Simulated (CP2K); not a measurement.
# UPade/SZV-MOLOPT-SR-GTH (core potential) run of N2H3 (hydrazinyl radical)

Aim: the energy change on altering one bond length of N2H3 (hydrazinyl radical) at UPade/SZV-MOLOPT-SR-GTH (core potential), from 2 runs. 

The calculation is run with CP2K 2026.2.

2 further runs of the same task are left out: 2 set aside as unsound or not needed.

## 1. Starting point

N2H3 has 5 atoms, charge 0, and is taken as a doublet. As SMILES, `[NH]N`. Geometry: relaxed at PBE0-D4/def2-TZVP. This is one conformer, not always the lowest.

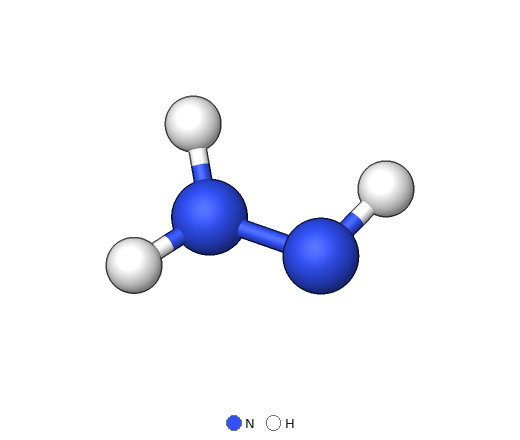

Viewed from a chosen angle; nitrogen blue, hydrogen white.

## 2. The energy at UPade/SZV-MOLOPT-SR-GTH (core potential)

molecule.xyz

```xyz
5

N     -0.187600    -0.818050     0.454040
N     -0.128660     0.235610    -0.368450
H      0.759840    -0.951450     0.811270
H     -1.030950     0.592300    -0.640030
H      0.587360     0.941580    -0.256830
```

job.inp

```
&GLOBAL
 PROJECT_NAME job
 RUN_TYPE ENERGY
 PRINT_LEVEL MEDIUM
&END GLOBAL

&FORCE_EVAL
 METHOD QS
 &DFT
  BASIS_SET_FILE_NAME BASIS_MOLOPT
  POTENTIAL_FILE_NAME GTH_POTENTIALS
  MULTIPLICITY 2
  SPIN_POLARIZED T
  # Quickstep
  &QS
   METHOD GPW
   EPS_DEFAULT 1.0E-10
  &END QS
  &MGRID
   CUTOFF 400
   REL_CUTOFF 50
   NGRIDS 4
  &END MGRID
  # no periodic images
  &POISSON
   PERIODIC NONE
   POISSON_SOLVER MULTIPOLE
  &END POISSON
  &SCF
   SCF_GUESS ATOMIC
   EPS_SCF 1.0E-06
   MAX_SCF 40
   &OT
    MINIMIZER DIIS
    PRECONDITIONER FULL_SINGLE_INVERSE
   &END OT
   &OUTER_SCF
    EPS_SCF 1.0E-06
    MAX_SCF 8
   &END OUTER_SCF
  &END SCF
  # functional
  &XC
   &XC_FUNCTIONAL PADE
   &END XC_FUNCTIONAL
  &END XC
  &PRINT
   &MOMENTS
    PERIODIC F
    REFERENCE COM
    MAX_MOMENT 1
   &END MOMENTS
   &MO_CUBES
    NLUMO 1
    NHOMO -1
    WRITE_CUBE F
   &END MO_CUBES
   &HIRSHFELD OFF
   &END HIRSHFELD
  &END PRINT
 &END DFT
 # atoms, cell and kinds
 &SUBSYS
  &CELL
   ABC 8.8 8.9 8.5
   PERIODIC NONE
  &END CELL
  &TOPOLOGY
   COORD_FILE_NAME molecule.xyz
   COORD_FILE_FORMAT XYZ
   &CENTER_COORDINATES
   &END CENTER_COORDINATES
  &END TOPOLOGY
  &KIND N
   BASIS_SET SZV-MOLOPT-SR-GTH-q5
   POTENTIAL GTH-PADE-q5
  &END KIND
  &KIND H
   BASIS_SET SZV-MOLOPT-SR-GTH-q1
   POTENTIAL GTH-PADE-q1
  &END KIND
 &END SUBSYS
&END FORCE_EVAL
```

On the command line:

```
$ OMP_NUM_THREADS=1 cp2k.psmp job.inp > job.out
```

Standard output:

```text
CP2K| version string:                                       CP2K version 2026.2
[...]
 GLOBAL| Method name                                                        CP2K
[...]
 GLOBAL| Run type                                                         ENERGY
[...]
 DFT| Spin unrestricted (spin-polarized) Kohn-Sham calculation               UKS
 DFT| Multiplicity                                                             2
[...]
 DFT| Charge                                                                   0
[...]
 FUNCTIONAL| PADE:
 QS| Method:                                                                 GPW
[...]
 QS| Density cutoff [a.u.]:                                                200.0
[...]
 QS| Relative density cutoff [a.u.]:                                        25.0
[...]
                             - Atoms:                                          5
[...]
                             - Spherical basis functions:                     11
[...]
 Number of electrons:                                                          7
[...]
     1 OT DIIS     0.80E-01    0.3     0.19183057       -20.9243620609 -2.09E+01
[...]
    23 OT DIIS     0.80E-01    0.5     0.00000065       -21.4115116745 -2.24E-11
  *** SCF run converged in    23 steps ***
[...]
  Overlap energy of the core charge distribution:               0.00000041313763
  Self energy of the core charge distribution:                -53.00650018598022
  Core Hamiltonian energy:                                     16.51653915055902
  Hartree energy:                                              21.14272517483357
  Exchange-correlation energy:                                 -6.06427622708906
  Total energy:                                               -21.41151167453906
[...]
                     Mulliken Population Analysis
 #  Atom  Element  Kind  Atomic population (alpha,beta) Net charge  Spin moment
       1     N        1         3.062878     2.290196    -0.353074     0.772682
       2     N        1         2.851197     2.576789    -0.427986     0.274408
       3     H        2         0.372901     0.402884     0.224215    -0.029984
       4     H        2         0.350032     0.359867     0.290101    -0.009836
       5     H        2         0.362993     0.370263     0.266744    -0.007271
 # Total charge and spin        7.000000     6.000000    -0.000000     1.000000
[...]
  Dipole moment [Debye]
    X=  0.1234044E+01 Y=  0.2468566E+01 Z= -0.2946765E+00  Total=      2.7755212
[...]
 HOMO - LUMO gap [eV] :    3.399374
 ENERGY| Total FORCE_EVAL ( QS ) energy [hartree]            -21.411511674539057
[...]
```

Run time: 11 s. Hardware: 1 thread of Arm Neoverse V2, shared host; peak memory 0.58 GiB.

## 3. The distorted shape at the same level

molecule.inp

```
&FORCE_EVAL
  METHOD QS
  &DFT
    BASIS_SET_FILE_NAME BASIS_MOLOPT
    POTENTIAL_FILE_NAME GTH_POTENTIALS
    MULTIPLICITY 2
    UNRESTRICTED_KOHN_SHAM T
    # Quickstep
    &QS
      METHOD GPW
      EPS_DEFAULT 1.0E-10
    &END
    # real-space grids
    &MGRID
      CUTOFF 400
      REL_CUTOFF 50
      NGRIDS 4
    &END
    # isolated system
    &POISSON
      PERIODIC NONE
      POISSON_SOLVER MULTIPOLE
    &END
    &SCF
      SCF_GUESS ATOMIC
      EPS_SCF 1.0E-06
      MAX_SCF 40
      &OT
        MINIMIZER CG
        PRECONDITIONER FULL_ALL
      &END
      &OUTER_SCF
        EPS_SCF 1.0E-06
        MAX_SCF 10
      &END
    &END
    # exchange and correlation
    &XC
      &XC_FUNCTIONAL PADE
      &END
    &END
    # extra output
    &PRINT
      &MOMENTS
        PERIODIC F
        REFERENCE COM
        MAX_MOMENT 1
      &END
      &MO_CUBES
        NLUMO 3
        NHOMO -1
        WRITE_CUBE F
      &END
      &HIRSHFELD OFF
      &END
    &END
  &END
  &SUBSYS
    &CELL
      ABC 8.8 9.2 8.7
      PERIODIC NONE
    &END
    &COORD
      N      4.339113     3.628820     4.841806
      N      4.415737     4.998610     3.772544
      H      5.286553     3.495420     5.199036
      H      3.513447     5.355299     3.500964
      H      5.131757     5.704579     3.884164
    &END
    &KIND N
      BASIS_SET SZV-MOLOPT-SR-GTH-q5
      POTENTIAL GTH-PADE-q5
    &END
    &KIND H
      BASIS_SET SZV-MOLOPT-SR-GTH-q1
      POTENTIAL GTH-PADE-q1
    &END
  &END
&END
&GLOBAL
  PROJECT_NAME molecule
  RUN_TYPE ENERGY
  PRINT_LEVEL MEDIUM
&END
```

On the command line:

```
$ OMP_NUM_THREADS=1 cp2k.psmp molecule.inp > molecule.out
```

Standard output:

```text
CP2K| version string:                                       CP2K version 2026.2
[...]
 GLOBAL| Method name                                                        CP2K
[...]
 GLOBAL| Run type                                                         ENERGY
[...]
 DFT| Spin unrestricted (spin-polarized) Kohn-Sham calculation               UKS
 DFT| Multiplicity                                                             2
[...]
 DFT| Charge                                                                   0
[...]
 FUNCTIONAL| PADE:
 QS| Method:                                                                 GPW
[...]
 QS| Density cutoff [a.u.]:                                                200.0
[...]
 QS| Relative density cutoff [a.u.]:                                        25.0
[...]
                             - Atoms:                                          5
[...]
                             - Spherical basis functions:                     11
[...]
 Number of electrons:                                                          7
[...]
     1 OT CG       0.15E+00    0.4     0.15061627       -20.9381179505 -2.09E+01
[...]
    18 OT CG       0.18E+00    0.5     0.00000037       -21.3769312821 -2.27E-11
  *** SCF run converged in    18 steps ***
[...]
  Overlap energy of the core charge distribution:               0.00000040690331
  Self energy of the core charge distribution:                -53.00650018598022
  Core Hamiltonian energy:                                     16.14086101466449
  Hartree energy:                                              21.41260133380554
  Exchange-correlation energy:                                 -5.92389385144449
  Total energy:                                               -21.37693128205134
[...]
                     Mulliken Population Analysis
 #  Atom  Element  Kind  Atomic population (alpha,beta) Net charge  Spin moment
       1     N        1         3.068886     2.222684    -0.291570     0.846202
       2     N        1         2.838540     2.638267    -0.476807     0.200273
       3     H        2         0.366821     0.398607     0.234573    -0.031786
       4     H        2         0.359412     0.366985     0.273603    -0.007573
       5     H        2         0.366341     0.373457     0.260202    -0.007116
 # Total charge and spin        7.000000     6.000000    -0.000000     1.000000
[...]
  Dipole moment [Debye]
    X=  0.1220121E+01 Y=  0.1979340E+01 Z=  0.1034551E+00  Total=      2.3274850
[...]
 HOMO - LUMO gap [eV] :    2.783662
 ENERGY| Total FORCE_EVAL ( QS ) energy [hartree]            -21.376931282051345
[...]
```

Wall time 15 s (1 thread of Arm Neoverse V2, shared host); peak memory 0.62 GiB.

## 4. Outcome

At UPade/SZV-MOLOPT-SR-GTH (core potential):

```
                                                         quantity         value
                                        first shape: total energy  -21.41151 Eh
                                       first shape: dipole moment        2.78 D
                  first shape: HOMO energy (highest over α and β)      -2.07 eV
                   first shape: LUMO energy (lowest over α and β)      -0.17 eV
                                                first shape: ⟨S²⟩         0.751
                                    distorted shape: total energy  -21.37693 Eh
                                   distorted shape: dipole moment        2.33 D
              distorted shape: HOMO energy (highest over α and β)      -3.58 eV
               distorted shape: LUMO energy (lowest over α and β)      -1.79 eV
                                            distorted shape: ⟨S²⟩         0.752
energy change with the N1–N2 bond stretched from 1.338 to 1.739 Å      0.941 eV
```

In words: With the N1–N2 bond stretched from 1.338 to 1.739 Å the energy rises by 0.94 eV (21.7 kcal/mol). The first shape isn't relaxed at this level, so the change isn't measured from a minimum. The minimal basis adds a large error of its own.
